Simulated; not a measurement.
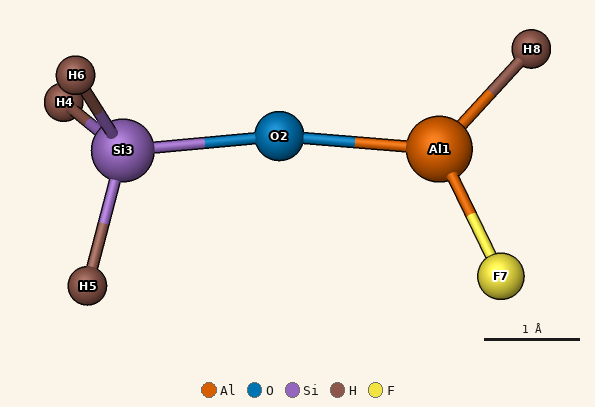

**Figure 1.** The input geometry (ball-and-stick view, seen at a tilt; atoms are numbered from 1 in the order of the input). Sticks mark near contacts. Bond lengths as drawn: Al–F 1.67 Å, Al–H 1.56 Å, Al–O 1.69 Å, H–Si 1.48 to 1.49 Å and O–Si 1.66 Å.

## Run report: AlSiH4OF, molecular dynamics (part 1 of 2)

System: AlSiH4OF.
Method: RHF/cc-pVDZ.

It belongs to a series of runs on one base structure; here: dynamics from the start. Figures and captions count atoms from 1; the log counts them from 0 in places.

Input file
```yaml
crystal:
  periodic: [false, false, false]
  atoms:
    - { symbol: Al, position_ang: [-0.084269, 0.006774, -0.209305] }
    - { symbol: O, position_ang: [-0.904506, -0.226538, 1.250219] }
    - { symbol: Si, position_ang: [-1.404085, -0.449916, 2.815555] }
    - { symbol: H, position_ang: [-2.574691, -1.362982, 2.833605] }
    - { symbol: H, position_ang: [-0.309204, -1.04438, 3.623472] }
    - { symbol: H, position_ang: [-1.792825, 0.857268, 3.403381] }
    - { symbol: F, position_ang: [1.586723, 0.105015, -0.163171] }
    - { symbol: H, position_ang: [-0.807642, 0.134059, -1.585757] }
basis:
  gaussian: { orbitals: cc-pVDZ }
hamiltonian:
  xc: hf
md:
  timestep: 1.0
  n_steps: 100
  ensemble: nve
  temperature: 3000.0
  initial_velocities: maxwell_boltzmann
  seed: 531626
  masses: [{ species: H, mass: 2.014 }]
```

Hardware: 1 thread of Arm Neoverse V1, 24 GiB of memory available, shared host.

Command:
```bash
dft run input.yaml --threads 1 --pin off --max-ram 2048MiB --backend cpu --events-out ev --progress --plain --runs-dir out
```

Log
```
Engine: dft, aarch64-unknown-linux-gnu
Functional definition: HF
  exchange = exact_x
  correlation = 0
894 factors; integrals over basis functions are off by at most 2.8e-4 eV
mean field evaluation 1: about -19251.9258 eV, gradient 4.5e1 eV
mean field evaluation 2: about -19251.9908 eV, gradient 4.5e1 eV
mean field evaluation 4: about -19256.0127 eV, gradient 2.5e0 eV
mean field evaluation 8: about -19256.0577 eV, gradient 5.3e-2 eV
mean field -19256.05769166 eV, -707.6470679440 hartree, gradient 5.6e-5 eV, S^2 0.000000; 0 other end points of the search recorded, 0 dependent functions left out
the calculation of the forces begins
reference -19256.05769166 eV, -707.6470679440 hartree; 24, 24 occupied and 60, 60 virtual orbitals, 894 factors
md step     0: t =     0.00 fs  T =  3000.0 K  F+E_penalty+E_count = -19256.05769166 eV  E_kin = 2.326680 eV  conserved = -19253.73101168 eV  (34 SCF iters)
these checks for a lower state are left out or cut short: starts, cluster_reference, orbital_swaps, neighbouring_geometries, increment
894 factors; integrals over basis functions are off by at most 3.2e-4 eV
mean field evaluation 16: about -19255.9987 eV, gradient 9.3e-4 eV
mean field -19255.99873059 eV, -707.6449011646 hartree, gradient 4.1e-6 eV, S^2 0.000000; 0 other end points of the search recorded, 0 dependent functions left out
the calculation of the forces begins
reference -19255.99873059 eV, -707.6449011646 hartree; 24, 24 occupied and 60, 60 virtual orbitals, 894 factors
md step     1: t =     1.00 fs  T =  2924.7 K  F+E_penalty+E_count = -19255.99873059 eV  E_kin = 2.268251 eV  conserved = -19253.73048006 eV  (36 SCF iters)
[... from here on the SCF iterations and repeated set-up lines of each step are left out, up to the last step ...]
md step     2: t =     2.00 fs  T =  2716.0 K  F+E_penalty+E_count = -19255.83435589 eV  E_kin = 2.106459 eV  conserved = -19253.72789676 eV  (36 SCF iters)
md step     3: t =     3.00 fs  T =  2426.1 K  F+E_penalty+E_count = -19255.60574451 eV  E_kin = 1.881567 eV  conserved = -19253.72417724 eV  (35 SCF iters)
md step     4: t =     4.00 fs  T =  2126.7 K  F+E_penalty+E_count = -19255.37042306 eV  E_kin = 1.649355 eV  conserved = -19253.72106768 eV  (36 SCF iters)
md step     5: t =     5.00 fs  T =  1877.8 K  F+E_penalty+E_count = -19255.17631252 eV  E_kin = 1.456326 eV  conserved = -19253.71998674 eV  (37 SCF iters)
md step     6: t =     6.00 fs  T =  1702.1 K  F+E_penalty+E_count = -19255.04096010 eV  E_kin = 1.320094 eV  conserved = -19253.72086637 eV  (37 SCF iters)
md step     7: t =     7.00 fs  T =  1585.4 K  F+E_penalty+E_count = -19254.95197363 eV  E_kin = 1.229542 eV  conserved = -19253.72243118 eV  (36 SCF iters)
md step     8: t =     8.00 fs  T =  1497.8 K  F+E_penalty+E_count = -19254.88513115 eV  E_kin = 1.161638 eV  conserved = -19253.72349315 eV  (36 SCF iters)
md step     9: t =     9.00 fs  T =  1416.5 K  F+E_penalty+E_count = -19254.82231973 eV  E_kin = 1.098611 eV  conserved = -19253.72370881 eV  (36 SCF iters)
md step    10: t =    10.00 fs  T =  1333.8 K  F+E_penalty+E_count = -19254.75785423 eV  E_kin = 1.034480 eV  conserved = -19253.72337453 eV  (36 SCF iters)
md step    11: t =    11.00 fs  T =  1253.6 K  F+E_penalty+E_count = -19254.69514588 eV  E_kin = 0.972258 eV  conserved = -19253.72288817 eV  (36 SCF iters)
md step    12: t =    12.00 fs  T =  1184.7 K  F+E_penalty+E_count = -19254.64118958 eV  E_kin = 0.918776 eV  conserved = -19253.72241315 eV  (36 SCF iters)
md step    13: t =    13.00 fs  T =  1137.4 K  F+E_penalty+E_count = -19254.60400149 eV  E_kin = 0.882152 eV  conserved = -19253.72184949 eV  (36 SCF iters)
md step    14: t =    14.00 fs  T =  1125.0 K  F+E_penalty+E_count = -19254.59356694 eV  E_kin = 0.872500 eV  conserved = -19253.72106738 eV  (36 SCF iters)
md step    15: t =    15.00 fs  T =  1163.9 K  F+E_penalty+E_count = -19254.62293109 eV  E_kin = 0.902678 eV  conserved = -19253.72025309 eV  (37 SCF iters)
md step    16: t =    16.00 fs  T =  1269.5 K  F+E_penalty+E_count = -19254.70462633 eV  E_kin = 0.984597 eV  conserved = -19253.72002922 eV  (36 SCF iters)
md step    17: t =    17.00 fs  T =  1444.4 K  F+E_penalty+E_count = -19254.84121439 eV  E_kin = 1.120192 eV  conserved = -19253.72102267 eV  (37 SCF iters)
md step    18: t =    18.00 fs  T =  1667.5 K  F+E_penalty+E_count = -19255.01640341 eV  E_kin = 1.293227 eV  conserved = -19253.72317612 eV  (59 SCF iters)
md step    19: t =    19.00 fs  T =  1896.2 K  F+E_penalty+E_count = -19255.19625764 eV  E_kin = 1.470633 eV  conserved = -19253.72562432 eV  (37 SCF iters)
md step    20: t =    20.00 fs  T =  2082.0 K  F+E_penalty+E_count = -19255.34206081 eV  E_kin = 1.614753 eV  conserved = -19253.72730820 eV  (36 SCF iters)
md step    21: t =    21.00 fs  T =  2190.1 K  F+E_penalty+E_count = -19255.42620157 eV  E_kin = 1.698584 eV  conserved = -19253.72761747 eV  (35 SCF iters)
md step    22: t =    22.00 fs  T =  2211.3 K  F+E_penalty+E_count = -19255.44163690 eV  E_kin = 1.715033 eV  conserved = -19253.72660399 eV  (35 SCF iters)
md step    23: t =    23.00 fs  T =  2161.8 K  F+E_penalty+E_count = -19255.40147415 eV  E_kin = 1.676616 eV  conserved = -19253.72485820 eV  (36 SCF iters)
md step    24: t =    24.00 fs  T =  2072.4 K  F+E_penalty+E_count = -19255.33046501 eV  E_kin = 1.607293 eV  conserved = -19253.72317240 eV  (35 SCF iters)
md step    25: t =    25.00 fs  T =  1974.6 K  F+E_penalty+E_count = -19255.25348869 eV  E_kin = 1.531394 eV  conserved = -19253.72209502 eV  (36 SCF iters)
md step    26: t =    26.00 fs  T =  1889.7 K  F+E_penalty+E_count = -19255.18731975 eV  E_kin = 1.465607 eV  conserved = -19253.72171247 eV  (36 SCF iters)
md step    27: t =    27.00 fs  T =  1827.0 K  F+E_penalty+E_count = -19255.13874955 eV  E_kin = 1.416914 eV  conserved = -19253.72183555 eV  (36 SCF iters)
md step    28: t =    28.00 fs  T =  1785.2 K  F+E_penalty+E_count = -19255.10680744 eV  E_kin = 1.384534 eV  conserved = -19253.72227322 eV  (36 SCF iters)
md step    29: t =    29.00 fs  T =  1756.9 K  F+E_penalty+E_count = -19255.08546488 eV  E_kin = 1.362571 eV  conserved = -19253.72289414 eV  (36 SCF iters)
md step    30: t =    30.00 fs  T =  1730.6 K  F+E_penalty+E_count = -19255.06576481 eV  E_kin = 1.342199 eV  conserved = -19253.72356602 eV  (35 SCF iters)
md step    31: t =    31.00 fs  T =  1694.2 K  F+E_penalty+E_count = -19255.03804306 eV  E_kin = 1.313920 eV  conserved = -19253.72412339 eV  (36 SCF iters)
md step    32: t =    32.00 fs  T =  1637.9 K  F+E_penalty+E_count = -19254.99468576 eV  E_kin = 1.270328 eV  conserved = -19253.72435727 eV  (36 SCF iters)
md step    33: t =    33.00 fs  T =  1559.5 K  F+E_penalty+E_count = -19254.93352269 eV  E_kin = 1.209504 eV  conserved = -19253.72401860 eV  (36 SCF iters)
md step    34: t =    34.00 fs  T =  1468.1 K  F+E_penalty+E_count = -19254.86152920 eV  E_kin = 1.138580 eV  conserved = -19253.72294882 eV  (37 SCF iters)
md step    35: t =    35.00 fs  T =  1386.4 K  F+E_penalty+E_count = -19254.79661935 eV  E_kin = 1.075222 eV  conserved = -19253.72139745 eV  (37 SCF iters)
md step    36: t =    36.00 fs  T =  1344.6 K  F+E_penalty+E_count = -19254.76305988 eV  E_kin = 1.042838 eV  conserved = -19253.72022190 eV  (37 SCF iters)
md step    37: t =    37.00 fs  T =  1364.1 K  F+E_penalty+E_count = -19254.77839630 eV  E_kin = 1.057965 eV  conserved = -19253.72043109 eV  (37 SCF iters)
md step    38: t =    38.00 fs  T =  1440.0 K  F+E_penalty+E_count = -19254.83902179 eV  E_kin = 1.116789 eV  conserved = -19253.72223270 eV  (37 SCF iters)
md step    39: t =    39.00 fs  T =  1538.1 K  F+E_penalty+E_count = -19254.91762919 eV  E_kin = 1.192924 eV  conserved = -19253.72470511 eV  (36 SCF iters)
md step    40: t =    40.00 fs  T =  1612.1 K  F+E_penalty+E_count = -19254.97681937 eV  E_kin = 1.250264 eV  conserved = -19253.72655531 eV  (36 SCF iters)
md step    41: t =    41.00 fs  T =  1626.4 K  F+E_penalty+E_count = -19254.98836043 eV  E_kin = 1.261368 eV  conserved = -19253.72699264 eV  (36 SCF iters)
md step    42: t =    42.00 fs  T =  1572.4 K  F+E_penalty+E_count = -19254.94545203 eV  E_kin = 1.219480 eV  conserved = -19253.72597169 eV  (36 SCF iters)
md step    43: t =    43.00 fs  T =  1469.4 K  F+E_penalty+E_count = -19254.86367725 eV  E_kin = 1.139617 eV  conserved = -19253.72405988 eV  (36 SCF iters)
md step    44: t =    44.00 fs  T =  1354.0 K  F+E_penalty+E_count = -19254.77229875 eV  E_kin = 1.050108 eV  conserved = -19253.72219078 eV  (36 SCF iters)
md step    45: t =    45.00 fs  T =  1262.1 K  F+E_penalty+E_count = -19254.70004255 eV  E_kin = 0.978853 eV  conserved = -19253.72118981 eV  (37 SCF iters)
md step    46: t =    46.00 fs  T =  1214.0 K  F+E_penalty+E_count = -19254.66274986 eV  E_kin = 0.941524 eV  conserved = -19253.72122555 eV  (36 SCF iters)
md step    47: t =    47.00 fs  T =  1210.6 K  F+E_penalty+E_count = -19254.66066379 eV  E_kin = 0.938878 eV  conserved = -19253.72178542 eV  (37 SCF iters)
md step    48: t =    48.00 fs  T =  1242.1 K  F+E_penalty+E_count = -19254.68557968 eV  E_kin = 0.963306 eV  conserved = -19253.72227391 eV  (37 SCF iters)
md step    49: t =    49.00 fs  T =  1298.4 K  F+E_penalty+E_count = -19254.72951872 eV  E_kin = 1.006976 eV  conserved = -19253.72254247 eV  (37 SCF iters)
md step    50: t =    50.00 fs  T =  1372.5 K  F+E_penalty+E_count = -19254.78731807 eV  E_kin = 1.064465 eV  conserved = -19253.72285276 eV  (37 SCF iters)
md step    51: t =    51.00 fs  T =  1456.8 K  F+E_penalty+E_count = -19254.85333956 eV  E_kin = 1.129864 eV  conserved = -19253.72347564 eV  (58 SCF iters)
md step    52: t =    52.00 fs  T =  1538.9 K  F+E_penalty+E_count = -19254.91787184 eV  E_kin = 1.193501 eV  conserved = -19253.72437065 eV  (36 SCF iters)
md step    53: t =    53.00 fs  T =  1602.5 K  F+E_penalty+E_count = -19254.96797428 eV  E_kin = 1.242839 eV  conserved = -19253.72513509 eV  (36 SCF iters)
md step    54: t =    54.00 fs  T =  1635.5 K  F+E_penalty+E_count = -19254.99360206 eV  E_kin = 1.268421 eV  conserved = -19253.72518128 eV  (36 SCF iters)
md step    55: t =    55.00 fs  T =  1640.2 K  F+E_penalty+E_count = -19254.99621629 eV  E_kin = 1.272109 eV  conserved = -19253.72410764 eV  (36 SCF iters)
md step    56: t =    56.00 fs  T =  1639.8 K  F+E_penalty+E_count = -19254.99400553 eV  E_kin = 1.271777 eV  conserved = -19253.72222850 eV  (37 SCF iters)
md step    57: t =    57.00 fs  T =  1670.2 K  F+E_penalty+E_count = -19255.01611935 eV  E_kin = 1.295327 eV  conserved = -19253.72079226 eV  (37 SCF iters)
md step    58: t =    58.00 fs  T =  1757.0 K  F+E_penalty+E_count = -19255.08379597 eV  E_kin = 1.362631 eV  conserved = -19253.72116487 eV  (37 SCF iters)
md step    59: t =    59.00 fs  T =  1892.1 K  F+E_penalty+E_count = -19255.19083987 eV  E_kin = 1.467414 eV  conserved = -19253.72342561 eV  (37 SCF iters)
md step    60: t =    60.00 fs  T =  2033.0 K  F+E_penalty+E_count = -19255.30283683 eV  E_kin = 1.576685 eV  conserved = -19253.72615185 eV  (35 SCF iters)
md step    61: t =    61.00 fs  T =  2127.8 K  F+E_penalty+E_count = -19255.37790598 eV  E_kin = 1.650202 eV  conserved = -19253.72770383 eV  (36 SCF iters)
md step    62: t =    62.00 fs  T =  2145.3 K  F+E_penalty+E_count = -19255.39117001 eV  E_kin = 1.663792 eV  conserved = -19253.72737831 eV  (36 SCF iters)
md step    63: t =    63.00 fs  T =  2089.1 K  F+E_penalty+E_count = -19255.34583238 eV  E_kin = 1.620217 eV  conserved = -19253.72561525 eV  (35 SCF iters)
md step    64: t =    64.00 fs  T =  1989.9 K  F+E_penalty+E_count = -19255.26693953 eV  E_kin = 1.543324 eV  conserved = -19253.72361510 eV  (35 SCF iters)
md step    65: t =    65.00 fs  T =  1883.9 K  F+E_penalty+E_count = -19255.18361010 eV  E_kin = 1.461042 eV  conserved = -19253.72256779 eV  (36 SCF iters)
md step    66: t =    66.00 fs  T =  1790.6 K  F+E_penalty+E_count = -19255.11153238 eV  E_kin = 1.388747 eV  conserved = -19253.72278576 eV  (36 SCF iters)
md step    67: t =    67.00 fs  T =  1707.8 K  F+E_penalty+E_count = -19255.04806125 eV  E_kin = 1.324477 eV  conserved = -19253.72358463 eV  (37 SCF iters)
md step    68: t =    68.00 fs  T =  1621.5 K  F+E_penalty+E_count = -19254.98162544 eV  E_kin = 1.257567 eV  conserved = -19253.72405855 eV  (36 SCF iters)
md step    69: t =    69.00 fs  T =  1522.7 K  F+E_penalty+E_count = -19254.90478658 eV  E_kin = 1.180962 eV  conserved = -19253.72382450 eV  (35 SCF iters)
md step    70: t =    70.00 fs  T =  1414.6 K  F+E_penalty+E_count = -19254.82024854 eV  E_kin = 1.097138 eV  conserved = -19253.72311059 eV  (35 SCF iters)
md step    71: t =    71.00 fs  T =  1309.3 K  F+E_penalty+E_count = -19254.73790787 eV  E_kin = 1.015455 eV  conserved = -19253.72245324 eV  (35 SCF iters)
md step    72: t =    72.00 fs  T =  1218.2 K  F+E_penalty+E_count = -19254.66711087 eV  E_kin = 0.944760 eV  conserved = -19253.72235039 eV  (34 SCF iters)
md step    73: t =    73.00 fs  T =  1143.0 K  F+E_penalty+E_count = -19254.60942165 eV  E_kin = 0.886455 eV  conserved = -19253.72296624 eV  (35 SCF iters)
md step    74: t =    74.00 fs  T =  1073.4 K  F+E_penalty+E_count = -19254.55646779 eV  E_kin = 0.832525 eV  conserved = -19253.72394312 eV  (35 SCF iters)
md step    75: t =    75.00 fs  T =   994.2 K  F+E_penalty+E_count = -19254.49553199 eV  E_kin = 0.771055 eV  conserved = -19253.72447656 eV  (36 SCF iters)
md step    76: t =    76.00 fs  T =   899.6 K  F+E_penalty+E_count = -19254.42145306 eV  E_kin = 0.697672 eV  conserved = -19253.72378088 eV  (36 SCF iters)
md step    77: t =    77.00 fs  T =   806.6 K  F+E_penalty+E_count = -19254.34748882 eV  E_kin = 0.625600 eV  conserved = -19253.72188904 eV  (36 SCF iters)
md step    78: t =    78.00 fs  T =   752.3 K  F+E_penalty+E_count = -19254.30356089 eV  E_kin = 0.583440 eV  conserved = -19253.72012085 eV  (37 SCF iters)
md step    79: t =    79.00 fs  T =   768.6 K  F+E_penalty+E_count = -19254.31629128 eV  E_kin = 0.596114 eV  conserved = -19253.72017682 eV  (37 SCF iters)
md step    80: t =    80.00 fs  T =   854.2 K  F+E_penalty+E_count = -19254.38475494 eV  E_kin = 0.662457 eV  conserved = -19253.72229836 eV  (36 SCF iters)
md step    81: t =    81.00 fs  T =   970.1 K  F+E_penalty+E_count = -19254.47728856 eV  E_kin = 0.752395 eV  conserved = -19253.72489306 eV  (35 SCF iters)
md step    82: t =    82.00 fs  T =  1067.9 K  F+E_penalty+E_count = -19254.55435872 eV  E_kin = 0.828191 eV  conserved = -19253.72616726 eV  (36 SCF iters)
md step    83: t =    83.00 fs  T =  1121.3 K  F+E_penalty+E_count = -19254.59515054 eV  E_kin = 0.869614 eV  conserved = -19253.72553625 eV  (35 SCF iters)
md step    84: t =    84.00 fs  T =  1138.9 K  F+E_penalty+E_count = -19254.60702867 eV  E_kin = 0.883315 eV  conserved = -19253.72371331 eV  (59 SCF iters)
md step    85: t =    85.00 fs  T =  1151.9 K  F+E_penalty+E_count = -19254.61544627 eV  E_kin = 0.893394 eV  conserved = -19253.72205178 eV  (36 SCF iters)
md step    86: t =    86.00 fs  T =  1189.3 K  F+E_penalty+E_count = -19254.64403260 eV  E_kin = 0.922398 eV  conserved = -19253.72163480 eV  (36 SCF iters)
md step    87: t =    87.00 fs  T =  1258.6 K  F+E_penalty+E_count = -19254.69865555 eV  E_kin = 0.976106 eV  conserved = -19253.72255000 eV  (36 SCF iters)
md step    88: t =    88.00 fs  T =  1343.4 K  F+E_penalty+E_count = -19254.76584945 eV  E_kin = 1.041859 eV  conserved = -19253.72399016 eV  (35 SCF iters)
md step    89: t =    89.00 fs  T =  1417.3 K  F+E_penalty+E_count = -19254.82425710 eV  E_kin = 1.099227 eV  conserved = -19253.72503038 eV  (35 SCF iters)
md step    90: t =    90.00 fs  T =  1460.9 K  F+E_penalty+E_count = -19254.85822834 eV  E_kin = 1.133001 eV  conserved = -19253.72522696 eV  (35 SCF iters)
md step    91: t =    91.00 fs  T =  1470.0 K  F+E_penalty+E_count = -19254.86473953 eV  E_kin = 1.140074 eV  conserved = -19253.72466516 eV  (37 SCF iters)
md step    92: t =    92.00 fs  T =  1455.2 K  F+E_penalty+E_count = -19254.85236340 eV  E_kin = 1.128610 eV  conserved = -19253.72375299 eV  (36 SCF iters)
md step    93: t =    93.00 fs  T =  1433.9 K  F+E_penalty+E_count = -19254.83508497 eV  E_kin = 1.112059 eV  conserved = -19253.72302577 eV  (37 SCF iters)
md step    94: t =    94.00 fs  T =  1419.9 K  F+E_penalty+E_count = -19254.82413534 eV  E_kin = 1.101210 eV  conserved = -19253.72292501 eV  (36 SCF iters)
md step    95: t =    95.00 fs  T =  1415.6 K  F+E_penalty+E_count = -19254.82138722 eV  E_kin = 1.097857 eV  conserved = -19253.72353054 eV  (37 SCF iters)
md step    96: t =    96.00 fs  T =  1410.5 K  F+E_penalty+E_count = -19254.81830983 eV  E_kin = 1.093900 eV  conserved = -19253.72440990 eV  (36 SCF iters)
md step    97: t =    97.00 fs  T =  1389.4 K  F+E_penalty+E_count = -19254.80238019 eV  E_kin = 1.077535 eV  conserved = -19253.72484554 eV  (36 SCF iters)
md step    98: t =    98.00 fs  T =  1345.0 K  F+E_penalty+E_count = -19254.76749650 eV  E_kin = 1.043107 eV  conserved = -19253.72438951 eV  (36 SCF iters)
md step    99: t =    99.00 fs  T =  1285.4 K  F+E_penalty+E_count = -19254.72029939 eV  E_kin = 0.996938 eV  conserved = -19253.72336113 eV  (36 SCF iters)
these checks for a lower state are left out or cut short: starts, cluster_reference, orbital_swaps, neighbouring_geometries, increment
894 factors; integrals over basis functions are off by at most 3.5e-4 eV
mean field -19254.67550871 eV, -707.5962736573 hartree, gradient 4.9e-6 eV, S^2 0.000000; 0 other end points of the search recorded, 0 dependent functions left out
the calculation of the forces begins
reference -19254.67550871 eV, -707.5962736573 hartree; 24, 24 occupied and 60, 60 virtual orbitals, 894 factors
894 factors; integrals over basis functions are off by at most 3.5e-4 eV
mean field evaluation 992: about -19254.6755 eV, gradient 5.9e-2 eV
mean field -19254.67550871 eV, -707.5962736573 hartree, gradient 4.9e-6 eV, S^2 0.000000; 1 other end points of the search recorded, 0 dependent functions left out
the calculation of the forces begins
reference -19254.67550871 eV, -707.5962736573 hartree; 24, 24 occupied and 60, 60 virtual orbitals, 894 factors
md step   100: t =   100.00 fs  T =  1228.5 K  F+E_penalty+E_count = -19254.67550871 eV  E_kin = 0.952803 eV  conserved = -19253.72270532 eV  (58 SCF iters)
```

The run behind this (8 atoms in its input) took 2.9 min of wall time on one thread of Arm Neoverse V1. The machine was shared, and the program was a development build.
